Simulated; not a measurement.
# Run report: YbGe2Rh2, single-point calculation

- system: YbGe2Rh2 (I4/mmm, 5 atoms in the cell)
- method: DFT PBE, scalar-relativistic, plane waves, PAW, no spin polarisation

The structure was built on a prototype by a generator; it need not be a known phase. Figures and captions count atoms from 1; the log counts them from 0 in places.

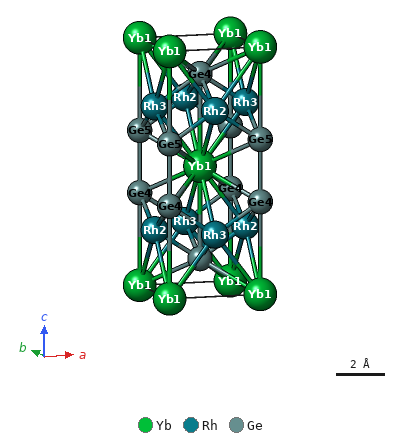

**Figure 1.** The structure (ball-and-stick view of the cell 2 times as large as that of the calculation, set on its symmetry axes, seen slightly off an axis; atoms are numbered from 1 in the order of the input). An atom can appear more than once, as a periodic image.

The input:
```yaml
crystal:
  lattice:
    - [-2.00050801, 2.00050801, 5.23895415]
    - [2.00050801, -2.00050801, 5.23895415]
    - [2.00050801, 2.00050801, -5.23895415]
  atoms:
    - { symbol: Yb, position: [0.0, 0.0, 0.0] }
    - { symbol: Rh, position: [0.75, 0.25, 0.5] }
    - { symbol: Rh, position: [0.25, 0.75, 0.5] }
    - { symbol: Ge, position: [0.374, 0.374, 0.0] }
    - { symbol: Ge, position: [0.626, 0.626, 0.0] }
basis:
  ecutwfc: 420
kpoints:
  mp_grid: { grid: [6, 6, 6] }
hamiltonian:
  xc: pbe
scf:
  occupations: { method: gaussian, width: 0.1 }
output:
  forces: true
  stress: true
  eigenvalues: true
```

Launch command:
```bash
dft run input.yaml --threads 8 --pin off --max-ram 14336MiB --backend cpu --events-out ev --progress --plain --runs-dir out
```

The program's output:
```
basis.fft_grid_basis auto: the FFT boxes are laid along the combinations [[1, 0, 1], [0, 1, 1], [0, 0, 1]] of the cell's own vectors, 4.001, 4.001 and 5.954 Å long. The dense box has 27×27×40 points. Along the cell's own vectors, as sized, it would have 40×40×40, 2.19 times as many. Of the 16 symmetry operations that the crystal satisfies within crystal.symmetry.tolerance (time reversal apart; of a slab, those that keep its plane) the dense box along the cell's own vectors carries 16, and the one as laid loses 12 of those. basis.fft_grid_basis: typed keeps the cell's own vectors: state it where this run's energies or levels are differenced outside the engine with another run's, or held beside a run that keeps those vectors.
Engine: dft, x86_64-unknown-linux-gnu
Pseudopotentials: kind: paw
Pseudopotential: Yb, paw, valence charge 24, recommended cutoff 420 eV (normal), Yb.paw
Pseudopotential: Rh, paw, valence charge 17, recommended cutoff 420 eV (normal), Rh.paw
Pseudopotential: Ge, paw, valence charge 14, recommended cutoff 420 eV (normal), Ge.paw
Functional definition: PBE
  parameter kappa = 0.804
  parameter beta = 0.06672455060314922
  exchange = pbe_x(kappa = kappa, mu = beta*pi^2/3)
  correlation = pbe_c(beta = beta)
Crystal: 5 atoms, lattice volume = 83.866 Å³
Basis set: ecut = 420 eV, 1637 PW (Γ), FFT grids on a1+a3, a2+a3, a3, exchange–correlation on 54×54×80 points (8 copies of the dense FFT grid, shifted against one another)
Bands: 52, of which v1, the nominal top of the filled ones, is band 43 counted from 1 (42 counted from 0)
Symmetry: 16 space group operations
Space group: I4/mmm (ITA 139), of the structure as read, at distance tolerance 4.4e-5 Å
k-points: 30 of 216
Non-local potential: Yb, projectors of the file, l = 0: 3, l = 1: 2, l = 2: 2, l = 3: 3
Non-local potential: Rh, projectors of the file, l = 0: 3, l = 1: 2, l = 2: 2, l = 3: 1
Non-local potential: Ge, projectors of the file, l = 0: 2, l = 1: 2, l = 2: 3, l = 3: 1
PAW form: soft (Blöchl's): semilocal exchange-correlation on the pseudo side does not see the compensation charge
PAW one-centre angular grid: Yb, 590 points (default); XC on 64 Gauss nodes
PAW one-centre angular grid: Rh, 590 points (default); XC on 64 Gauss nodes
PAW one-centre angular grid: Ge, 590 points (default); XC on 64 Gauss nodes
Initial density: superposition of atomic densities (neutral atoms: chi_scale 0, normalization atom), corrected by the library's trained network
Initial wavefunctions: pseudopotential atomic-orbital guess
Functional: x = pbe(κ = 0.804, μ = 0.2195149727645171), c = pbe(β = 0.06672455060314922)
SCF iter   1: F=—  HF=-35194.579759 eV  |F-HF|=—  |Δ(HF+E_count)|=         —  Δρ=9.97e-3  dr2=1.01e-1  ethr=1.77e-3  ⟨swp⟩=6.2  Hψ=6047  notcnv=0  defer=3
preconditioner: auto → Kerker (q_TF=auto, 2.740 Å⁻¹)  [metal: Δε(μ)=0.060 eV  Ē_g=14.830 eV  σ=0.100 eV  W_gap=0.32  n_scr=32 (ndim 8)  ℏωp=33.4 eV  f_vac=0.000  D(μ)=2.31/eV (n_scr^D=14)]
SCF iter   2: F=—  HF=-35194.572866 eV  |F-HF|=—  |Δ(HF+E_count)|=   6.89e-3  Δρ=4.19e-3  dr2=2.37e-2  ethr=1.17e-4  ⟨swp⟩=1.9  Hψ=2297  notcnv=0  defer=6
SCF iter   3: F=—  HF=-35194.570327 eV  |F-HF|=—  |Δ(HF+E_count)|=   2.54e-3  Δρ=1.01e-3  dr2=2.79e-3  ethr=2.75e-5  ⟨swp⟩=1.5  Hψ=1710  notcnv=0  defer=6
SCF iter   4: F=—  HF=-35194.570149 eV  |F-HF|=—  |Δ(HF+E_count)|=   1.78e-4  Δρ=3.33e-4  dr2=2.55e-4  ethr=3.24e-6  ⟨swp⟩=2.0  Hψ=2268  notcnv=0  defer=6
SCF iter   5: F=—  HF=-35194.570136 eV  |F-HF|=—  |Δ(HF+E_count)|=   1.35e-5  Δρ=1.71e-4  dr2=5.77e-5  ethr=2.97e-7  ⟨swp⟩=2.0  Hψ=2537  notcnv=0  defer=6
SCF iter   6: F=—  HF=-35194.570153 eV  |F-HF|=—  |Δ(HF+E_count)|=   1.73e-5  Δρ=6.46e-5  dr2=7.13e-6  ethr=6.71e-8  ⟨swp⟩=2.0  Hψ=2699  notcnv=0  defer=6
SCF iter   7: F=—  HF=-35194.570152 eV  |F-HF|=—  |Δ(HF+E_count)|=   1.05e-6  Δρ=3.79e-5  dr2=1.20e-6  ethr=8.29e-9  ⟨swp⟩=2.0  Hψ=2727  notcnv=0  defer=6
SCF iter   8: F=—  HF=-35194.570152 eV  |F-HF|=—  |Δ(HF+E_count)|=   2.62e-7  Δρ=1.40e-5  dr2=1.65e-7  ethr=1.40e-9  ⟨swp⟩=2.0  Hψ=2707  notcnv=0  defer=6
SCF iter   9: F=-35194.570152 eV  HF=-35194.570152 eV  |F-HF|=1.86e-8  |Δ(HF+E_count)|=   5.36e-8  Δρ=5.97e-6  dr2=3.08e-8  ethr=1.16e-10  ⟨swp⟩=10.5  Hψ=7887  notcnv=0
SCF 1 converged in 9 iterations: F = -35194.570152 eV  dr2 = 3.08e-8
  greatest PAW one-centre occupation: 1.000 electrons in one spin orbital (limit 2), on the Rh atom at site 2 (counted from 0), in its partial waves of l = 0
```

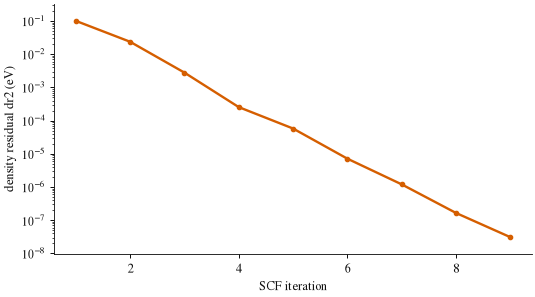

**Figure 2.** Convergence of the self-consistent field: density residual dr2 against the SCF iteration. The residual falls at every step.

```
SCF converged after 9 iterations
Free energy (F): -35194.570152 eV
Harris-Foulkes:  -35194.570152 eV  (|F-HF|=1.86e-8)
Internal energy: -35194.556829 eV  (E = F + TS)
E sigma→0 (E₀):  -35194.563490 eV
Entropy (-TS):   -0.013323 eV (-2.665 meV/atom)
Fermi energy:    17.170407 eV
--- Per-component energies (eV) ---
  E_band       = -250.677782
  E_kinetic    = 1742.378661
  E_local      = -13111.031977  (includes V_loc(G=0)·N_el)
  E_nonlocal   = 2092.258623
  E_hartree    = 5487.754321
  E_xc         = -766.366915
  E_vxc        = -900.720999  (∫ρ·V_xc dr)
  E_paw        = -18566.348187  (= ΣΔE_a)
  E_vpaw       = -1049.081565  (= ΣTr[D̂ρ^β])
  E_aug_tail   = 0.002406  (compensation charges beyond the density's cutoff)
  E_ewald      = -12073.203762
  E_smearing   = -0.013323  (= −TS)
  E_closure    = 0.000000  (closes the sum)
  Σ components = -35194.570152   (vs F -35194.570152, Δ=0.00e0)
--- Forces (eV/Å), atoms counted from 1 ---
  atom   1  Yb    -0.00000000     0.00000000     0.00000000
  atom   2  Rh     0.00000000    -0.00000000     0.00000000
  atom   3  Rh    -0.00000000    -0.00000000     0.00000000
  atom   4  Ge     0.00000000     0.00000000     1.27236941
  atom   5  Ge    -0.00000000     0.00000000    -1.27236941
  max |Σ_I F_I| component: 2.22e-16 eV/Å
--- Stress (GPa, compression-positive) ---
       14.017695       0.000000      -0.000000
        0.000000      14.017695      -0.000000
        0.000000       0.000000       7.898354
  P = ⅓ Tr σ = 11.9779 GPa (119.779 kbar)
--- Band table (eV; the first three rows and the last of 30) ---
  k-point 0: bands = ["-61.4824", "-61.4413", "-34.1836", "-29.5573", "-29.5573", "-29.3683", "-29.3359", "-29.3359", "-29.3165", "-7.3507", "-7.3250", "-7.3250", "-7.2657", "-7.2628", "-7.2626", "-7.2626", "-7.2509", "-7.2363", "-7.2271", "-6.5299", "-6.5299", "-6.4575", "5.6337", "8.4116", "10.8528", "12.4253", "12.4253", "12.5133", "13.4092", "14.7507", "14.7507", "15.1432", "15.5443", "16.1574", "16.7543", "16.7543", "16.8026", "16.8026", "16.8216", "16.8738", "16.8897", "16.8897", "16.9012", "17.3833", "17.6065", "20.1746", "20.1746", "20.2432", "21.5057", "22.6106", "23.9567", "24.0810"]
  k-point 1: bands = ["-61.4773", "-61.4464", "-34.1826", "-29.5648", "-29.4971", "-29.3994", "-29.3614", "-29.3305", "-29.3225", "-7.3504", "-7.3286", "-7.3205", "-7.2668", "-7.2658", "-7.2630", "-7.2624", "-7.2595", "-7.2391", "-7.2216", "-6.5538", "-6.5477", "-6.4541", "6.0904", "8.5225", "11.3524", "11.8678", "12.7525", "12.9423", "13.2725", "13.9968", "15.0452", "15.0670", "15.3675", "15.5396", "15.6774", "16.4862", "16.7805", "16.8041", "16.8545", "16.8749", "16.8809", "16.9076", "16.9258", "17.2233", "18.0464", "18.2769", "21.0125", "21.3314", "22.3741", "22.4598", "23.8572", "24.0315"]
  k-point 2: bands = ["-61.4668", "-61.4565", "-34.1807", "-29.5798", "-29.5251", "-29.3754", "-29.3477", "-29.3348", "-29.3193", "-7.3499", "-7.3362", "-7.3293", "-7.2728", "-7.2692", "-7.2627", "-7.2585", "-7.2580", "-7.2500", "-7.2157", "-6.5927", "-6.5839", "-6.4391", "6.9250", "8.7301", "11.2460", "12.3500", "12.6116", "13.4558", "13.4727", "13.7961", "14.2439", "14.5233", "15.0986", "15.5177", "15.5213", "15.5950", "16.5375", "16.8176", "16.8177", "16.8556", "16.8692", "16.8771", "16.8791", "16.8875", "18.0129", "18.2247", "21.1351", "21.3693", "22.1251", "22.8512", "23.0910", "23.1475"]
  k-point 29: bands = ["-61.4824", "-61.4413", "-34.1838", "-29.5573", "-29.5573", "-29.3679", "-29.3359", "-29.3359", "-29.3164", "-7.3501", "-7.3230", "-7.3230", "-7.2727", "-7.2652", "-7.2652", "-7.2559", "-7.2443", "-7.2429", "-7.2247", "-6.5283", "-6.5283", "-6.4714", "6.6462", "6.9987", "10.9492", "12.4469", "12.4469", "12.5222", "13.0481", "14.4455", "14.4455", "14.5791", "16.1566", "16.5647", "16.5647", "16.7868", "16.8324", "16.8349", "16.8349", "16.8703", "17.3005", "17.3005", "17.3832", "17.4691", "19.0932", "20.2616", "21.1616", "21.3014", "21.4321", "21.4321", "23.2944", "23.7393"]
```

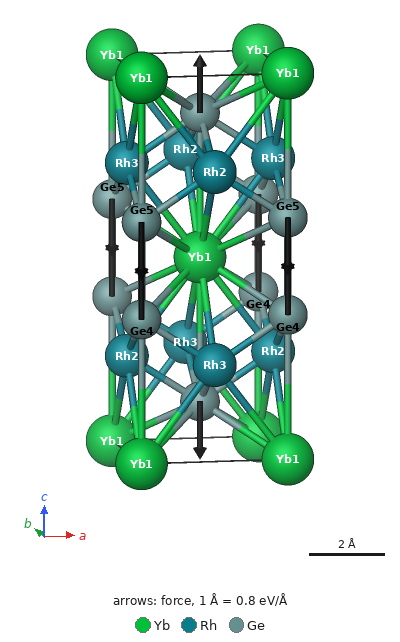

**Figure 3.** Forces on the atoms as black arrows (ball-and-stick view of the cell 2 times as large as that of the calculation, set on its symmetry axes, seen slightly off an axis; atoms are numbered from 1 in the order of the input). The largest act on Ge4, Ge5 (1.27 eV/Å). The geometry is not a stationary point of this energy.

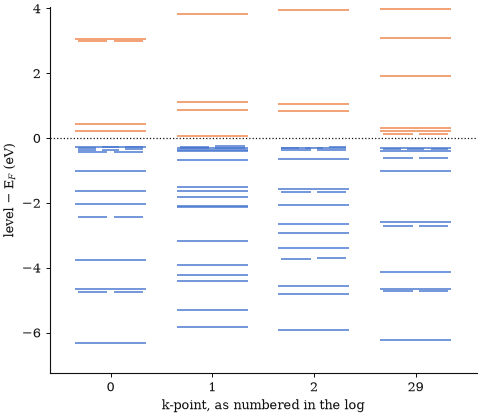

**Figure 4.** Kohn–Sham levels near the Fermi level (dotted) at the few k-points that the log prints; levels within 0.02 eV of each other stand side by side. The system is metallic on the full mesh.

Summary:

| quantity | value |
| --- | --- |
| outcome | converged |
| space group (tolerance 0.01 Å) | I4/mmm (139) |
| electrons treated | 86 |
| free energy | −35194.5702 eV |
| Fermi energy | 17.170 eV |
| gap on the k-point mesh | none (metallic) |
| pressure | 11.98 GPa |
| largest force (length of the vector) | 1.272 eV/Å |
| hardware | 8 threads of Intel Xeon (Granite Rapids), 32 GiB of memory available, shared host |
| wall time | 0.74 s (CPU time 4.3 s) |
| peak memory | 0.65 GiB |

Remarks:

The cell is under a pressure of 12.0 GPa at this level, so it is not at its equilibrium volume.
